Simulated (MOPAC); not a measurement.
Run report: C$_{2}$H$_{6}$AlClO, geometry relaxation (part 2 of 2)

C$_{2}$H$_{6}$AlClO, SMILES C[CH2][Al]([OH])[Cl]; MNDOD, closed shell (MOPAC 23.2.5). The atoms were displaced at random from an optimised geometry.

Geometry of the input (Å):
```
C  -0.7117  -0.1766  -1.5044
C  -0.0667  -0.7744  -0.2535
Al 0.4931  0.5466  1.0791
O  1.2050  0.0462  2.5119
Cl 0.2354  2.6082  0.7479
H  -0.0285  0.4606  -2.0459
H  -1.6012  0.4054  -1.2782
H  -1.0193  -1.0013  -2.1883
H  0.8115  -1.3856  -0.4943
H  -0.7619  -1.4397  0.2735
H  1.5222  0.6484  3.1876
```

Output, continued
```
  ATOM NO.   TYPE          CHARGE      No. of ELECS.   s-Pop       p-Pop       d-Pop
    1          C           0.059299        3.9407     1.20798     2.73272
    2          C          -0.226053        4.2261     1.24603     2.98002
    3         Al           0.510596        2.4894     0.75724     1.33305     0.39911
    4          O          -0.434992        6.4350     1.73284     4.70215
    5         Cl          -0.177311        7.1773     1.94176     5.22335     0.01221
    6          H          -0.005410        1.0054     1.00541
    7          H          -0.005392        1.0054     1.00539
    8          H          -0.010133        1.0101     1.01013
    9          H           0.030392        0.9696     0.96961
   10          H           0.030380        0.9696     0.96962
   11          H           0.228623        0.7714     0.77138
 DIPOLE           X         Y         Z       TOTAL
 POINT-CHG.     0.128     0.065     0.273     0.308
 HYBRID         0.100    -0.177     0.190     0.279
 SUM            0.228    -0.112     0.463     0.528

          ATOMIC ORBITAL ELECTRON POPULATIONS

     Atom    s        px        py        pz      x^2-y^2     xz        z^2       yz        xy
    1  C   1.20798   0.90846   0.91494   0.90932
    2  C   1.24603   0.93880   1.03550   1.00573
    3 Al   0.75724   0.29820   0.54672   0.48813   0.05030   0.06008   0.08003   0.12258   0.08613
    4  O   1.73284   1.70529   1.66051   1.33635
    5 Cl   1.94176   1.85347   1.48928   1.88060   0.00511   0.00042   0.00171   0.00308   0.00187
    6  H   1.00541
    7  H   1.00539
    8  H   1.01013
    9  H   0.96961
   10  H   0.96962
   11  H   0.77138

          BONDING CONTRIBUTION OF EACH M.O.

  1.0173  1.7484  1.8188  0.8088  1.9092  2.1316  1.8554  0.9699  2.0535  0.9890
  1.0279  1.7455  0.5902  0.5437  1.7107 -0.8529 -1.8719 -1.5268 -1.5321 -1.8955
 -1.8930 -1.8668 -1.8834 -1.9765 -2.1671 -1.8112 -0.1901 -0.1812 -0.3388 -0.3550
 -0.5041 -0.0282 -0.0101 -0.0263 -0.0037 -0.0049

            (VALENCIES)   BOND ORDERS

     1  C     (3.933)     8  H 0.972     6  H 0.966     7  H 0.966     2  C 0.964     3 Al 0.053

     2  C     (3.893)     3 Al 0.996     1  C 0.964     9  H 0.940    10  H 0.940     5 Cl 0.022

     3 Al     (3.656)     5 Cl 1.249     4  O 1.223     2  C 0.996     1  C 0.053    10  H 0.040     9  H 0.040
                         11  H 0.037

     4  O     (2.173)     3 Al 1.223    11  H 0.902     5 Cl 0.041

     5 Cl     (1.319)     3 Al 1.249     4  O 0.041     2  C 0.022

     6  H     (1.000)     1  C 0.966

     7  H     (1.000)     1  C 0.966

     8  H     (1.000)     1  C 0.972

     9  H     (0.999)     2  C 0.940     3 Al 0.040

    10  H     (0.999)     2  C 0.940     3 Al 0.040

    11  H     (0.948)     4  O 0.902     3 Al 0.037

 *                    *
 * JOB ENDED NORMALLY *
 *                    *

 TOTAL JOB TIME:             0.42 SECONDS

 == MOPAC DONE ==
```

Trajectory as extended XYZ (Å, eV, eV/Å), 10 of the 51 frames kept, from step=0 to step=50
```
11
Properties=species:S:1:pos:R:3:forces:R:3 step=0 energy=-5.61159
C    -0.7117   -0.1766   -1.5044   -0.0454  -1.4076   0.1120
C    -0.0667   -0.7744   -0.2535    0.0256   1.0722   0.4222
Al    0.4931    0.5466    1.0791   -1.0482   0.8383  -2.2693
O     1.2050    0.0462    2.5119    1.3314  -0.0192   2.6994
Cl    0.2354    2.6082    0.7479   -0.0518   0.2116  -0.0698
H    -0.0285    0.4606   -2.0459    0.8649   0.7579  -0.7520
H    -1.6012    0.4054   -1.2782   -0.9272   0.5214   0.2361
H    -1.0193   -1.0013   -2.1883   -0.0415   0.0481  -0.0896
H     0.8115   -1.3856   -0.4943    0.7570  -0.5739  -0.4778
H    -0.7619   -1.4397    0.2735   -0.8140  -0.7452   0.2892
H     1.5222    0.6484    3.1876   -0.0509  -0.7038  -0.1004
11
Properties=species:S:1:pos:R:3:forces:R:3 step=6 energy=-5.83147
C    -0.7186   -0.1913   -1.5175   -0.0176  -0.2103   0.2010
C    -0.0674   -0.7788   -0.2481   -0.1611   0.0564  -0.1664
Al    0.4864    0.5635    1.0534    0.1183   0.0500   0.1972
O     1.2295    0.0374    2.5666   -0.0367   0.1318  -0.0879
Cl    0.2343    2.6267    0.7458   -0.0264   0.0893  -0.0500
H    -0.0195    0.4642   -2.0766    0.0893   0.0632  -0.1023
H    -1.6266    0.4075   -1.2782   -0.0337  -0.0298  -0.0344
H    -1.0303   -1.0060   -2.2075   -0.0096   0.0307   0.0040
H     0.8189   -1.4031   -0.5389    0.0226  -0.0283  -0.0086
H    -0.7885   -1.4787    0.2575    0.0035  -0.0191  -0.0643
H     1.5384    0.6081    3.2522    0.0514  -0.1338   0.1117
11
Properties=species:S:1:pos:R:3:forces:R:3 step=11 energy=-5.84326
C    -0.7204   -0.1973   -1.5217   -0.0558   0.0357   0.0200
C    -0.0730   -0.7756   -0.2517   -0.0188   0.0059  -0.0253
Al    0.4918    0.5685    1.0665   -0.0280   0.0247  -0.0540
O     1.2358    0.0440    2.5688   -0.0047  -0.0589  -0.0034
Cl    0.2317    2.6319    0.7391   -0.0149   0.0211  -0.0316
H    -0.0205    0.4588   -2.0881   -0.0103  -0.0218   0.0065
H    -1.6341    0.3997   -1.2904    0.0486  -0.0369  -0.0213
H    -1.0355   -1.0088   -2.2143    0.0287  -0.0072   0.0315
H     0.8155   -1.4003   -0.5419    0.0127   0.0286   0.0192
H    -0.7931   -1.4874    0.2382    0.0152   0.0395   0.0163
H     1.5478    0.5565    3.2948    0.0274  -0.0307   0.0421
11
Properties=species:S:1:pos:R:3:forces:R:3 step=17 energy=-5.84870
C    -0.7187   -0.2039   -1.5192   -0.0207   0.0065  -0.0044
C    -0.0707   -0.7580   -0.2409   -0.0014   0.0135   0.0016
Al    0.4939    0.5879    1.0725   -0.0073  -0.0044  -0.0073
O     1.2349    0.0117    2.5573   -0.0127   0.0040  -0.0059
Cl    0.2224    2.6444    0.7240    0.0093   0.0242   0.0195
H    -0.0205    0.4434   -2.0965   -0.0031   0.0042  -0.0008
H    -1.6356    0.3912   -1.3025    0.0228  -0.0211  -0.0118
H    -1.0229   -1.0332   -2.1948   -0.0042  -0.0022  -0.0001
H     0.8239   -1.3784   -0.5206    0.0066  -0.0122   0.0047
H    -0.7887   -1.4630    0.2602    0.0029  -0.0077   0.0083
H     1.5577    0.4741    3.3111    0.0078  -0.0049  -0.0037
11
Properties=species:S:1:pos:R:3:forces:R:3 step=22 energy=-5.84927
C    -0.7181   -0.2139   -1.5219    0.0042   0.0010  -0.0011
C    -0.0707   -0.7585   -0.2393   -0.0045   0.0041  -0.0029
Al    0.4914    0.5949    1.0674   -0.0024  -0.0021   0.0039
O     1.2301    0.0081    2.5489   -0.0036  -0.0094  -0.0043
Cl    0.2261    2.6552    0.7349    0.0055  -0.0030   0.0061
H    -0.0217    0.4345   -2.1006   -0.0004  -0.0114  -0.0016
H    -1.6358    0.3797   -1.3097   -0.0142   0.0011   0.0016
H    -1.0210   -1.0464   -2.1942    0.0102  -0.0052   0.0024
H     0.8245   -1.3819   -0.5116    0.0007   0.0058  -0.0057
H    -0.7869   -1.4616    0.2681   -0.0028   0.0078  -0.0065
H     1.5630    0.4603    3.3039    0.0073   0.0113   0.0081
11
Properties=species:S:1:pos:R:3:forces:R:3 step=28 energy=-5.84946
C    -0.7196   -0.2186   -1.5258    0.0023  -0.0012  -0.0003
C    -0.0720   -0.7559   -0.2406   -0.0004  -0.0010   0.0004
Al    0.4901    0.5960    1.0674   -0.0014   0.0006   0.0008
O     1.2296    0.0084    2.5487    0.0012  -0.0005   0.0002
Cl    0.2292    2.6577    0.7414    0.0013  -0.0003  -0.0008
H    -0.0236    0.4267   -2.1079   -0.0016   0.0023  -0.0002
H    -1.6395    0.3734   -1.3181   -0.0008  -0.0012  -0.0004
H    -1.0183   -1.0568   -2.1931    0.0006   0.0005  -0.0016
H     0.8248   -1.3778   -0.5118   -0.0013   0.0008   0.0015
H    -0.7880   -1.4587    0.2672   -0.0004  -0.0003   0.0002
H     1.5672    0.4639    3.3000    0.0005   0.0003   0.0003
11
Properties=species:S:1:pos:R:3:forces:R:3 step=33 energy=-5.84947
C    -0.7193   -0.2188   -1.5262   -0.0036   0.0012   0.0006
C    -0.0725   -0.7558   -0.2405   -0.0007   0.0002   0.0003
Al    0.4890    0.5960    1.0681    0.0026  -0.0005  -0.0014
O     1.2305    0.0083    2.5485   -0.0013   0.0022   0.0003
Cl    0.2297    2.6577    0.7413   -0.0002  -0.0003   0.0000
H    -0.0244    0.4285   -2.1074    0.0017   0.0004   0.0011
H    -1.6404    0.3713   -1.3187   -0.0021   0.0003  -0.0003
H    -1.0165   -1.0567   -2.1947    0.0043  -0.0005   0.0009
H     0.8248   -1.3774   -0.5105   -0.0008  -0.0009  -0.0011
H    -0.7889   -1.4588    0.2667   -0.0001  -0.0007   0.0005
H     1.5678    0.4644    3.2996    0.0003  -0.0014  -0.0009
11
Properties=species:S:1:pos:R:3:forces:R:3 step=39 energy=-5.84950
C    -0.7192   -0.2186   -1.5261   -0.0017   0.0008   0.0001
C    -0.0742   -0.7561   -0.2396    0.0028   0.0002  -0.0003
Al    0.4886    0.5959    1.0683    0.0006  -0.0012  -0.0007
O     1.2309    0.0083    2.5483   -0.0004   0.0033   0.0010
Cl    0.2305    2.6577    0.7406   -0.0003  -0.0010   0.0005
H    -0.0261    0.4357   -2.1017   -0.0001   0.0008   0.0003
H    -1.6453    0.3643   -1.3202   -0.0009   0.0001  -0.0003
H    -1.0071   -1.0559   -2.1991    0.0009  -0.0009   0.0011
H     0.8230   -1.3780   -0.5091    0.0012  -0.0021  -0.0008
H    -0.7910   -1.4590    0.2670   -0.0015   0.0023   0.0001
H     1.5701    0.4646    3.2984   -0.0005  -0.0020  -0.0010
11
Properties=species:S:1:pos:R:3:forces:R:3 step=44 energy=-5.84951
C    -0.7192   -0.2184   -1.5260    0.0000   0.0000   0.0001
C    -0.0744   -0.7560   -0.2395    0.0000   0.0000   0.0000
Al    0.4891    0.5958    1.0681    0.0003   0.0001   0.0000
O     1.2307    0.0085    2.5485    0.0008   0.0001  -0.0003
Cl    0.2305    2.6575    0.7403    0.0001   0.0001   0.0002
H    -0.0274    0.4388   -2.0998   -0.0002   0.0000   0.0000
H    -1.6472    0.3615   -1.3203    0.0000   0.0000   0.0000
H    -1.0038   -1.0557   -2.2005    0.0003  -0.0002   0.0000
H     0.8221   -1.3793   -0.5089   -0.0004   0.0000   0.0000
H    -0.7922   -1.4576    0.2675    0.0000   0.0000   0.0000
H     1.5709    0.4642    3.2985   -0.0008   0.0000   0.0001
11
Properties=species:S:1:pos:R:3:forces:R:3 step=50 energy=-5.84951
C    -0.7192   -0.2185   -1.5261    0.0001  -0.0001   0.0000
C    -0.0745   -0.7560   -0.2394    0.0000  -0.0002   0.0000
Al    0.4892    0.5959    1.0680    0.0000   0.0000   0.0000
O     1.2310    0.0084    2.5483    0.0000   0.0003   0.0003
Cl    0.2306    2.6576    0.7405    0.0000  -0.0001   0.0000
H    -0.0276    0.4391   -2.0997    0.0002   0.0000   0.0001
H    -1.6476    0.3609   -1.3206   -0.0002  -0.0001   0.0000
H    -1.0031   -1.0559   -2.2007   -0.0003   0.0001  -0.0002
H     0.8216   -1.3797   -0.5087    0.0002   0.0002   0.0001
H    -0.7926   -1.4573    0.2677   -0.0001   0.0002   0.0000
H     1.5700    0.4642    3.2988    0.0000  -0.0002  -0.0002
```

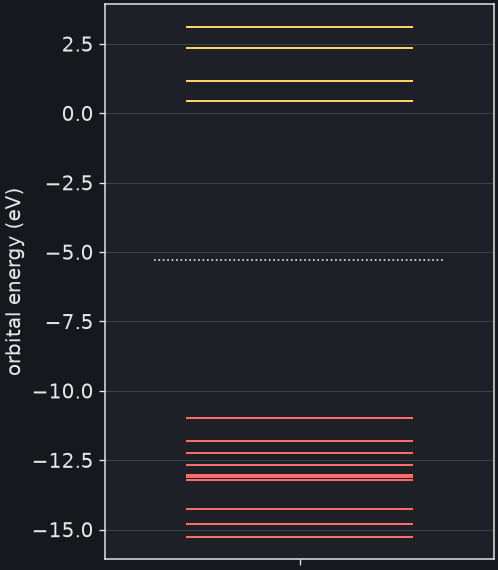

*Orbital energies near the frontier; the dotted line parts filled from empty levels, and levels within 0.02 eV of each other stand side by side.*

Highest filled −10.98 eV, lowest empty 0.44 eV, 11.42 eV apart.

Summary

| quantity | value |
| --- | --- |
| outcome | converged |
| total energy | −36.035589 hartree |
| dispersion energy | 0.000000 hartree |
| heat of formation | −134.89 kcal/mol |
| basis functions | 36 |
| largest force | 0.000 eV/Å |
| HOMO | −10.98 eV |
| LUMO | 0.44 eV |
| dipole moment | 0.53 D |
| peak memory | 0.069 GiB |

Notes

MOPAC's energies along a path are heats of formation.
